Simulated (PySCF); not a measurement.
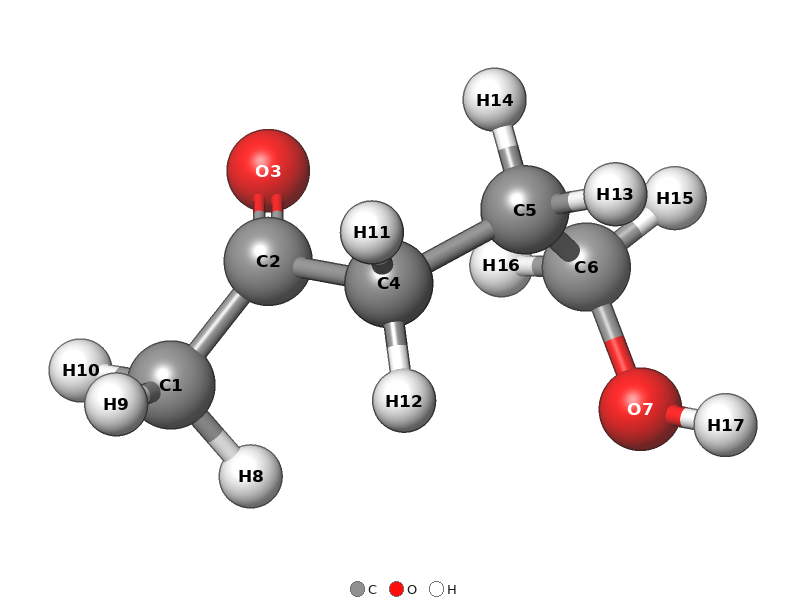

Geometry: a distorted geometry made from a computed GFN2-xTB structure, not a minimum. Electric field gradients from the ground-state density, PBE0/pcSseg-1 (PySCF 2.14.0), non-relativistic apart from any core potentials.

Give the largest field-gradient component, the quadrupole coupling constant and the asymmetry for 17O at O3 (Q = −25.6 mb), 17O at O7 (Q = −25.6 mb).

```tsv
atom	V_zz (a.u.)	e²qQ/h (MHz)	η
O3	−2.067	12.43	0.38
O7	2.144	−12.90	0.84
```

Timing: the PBE0/pcSseg-1 NMR shielding run behind this (17 atoms in its input) took 21 s on one thread (processor not recorded).
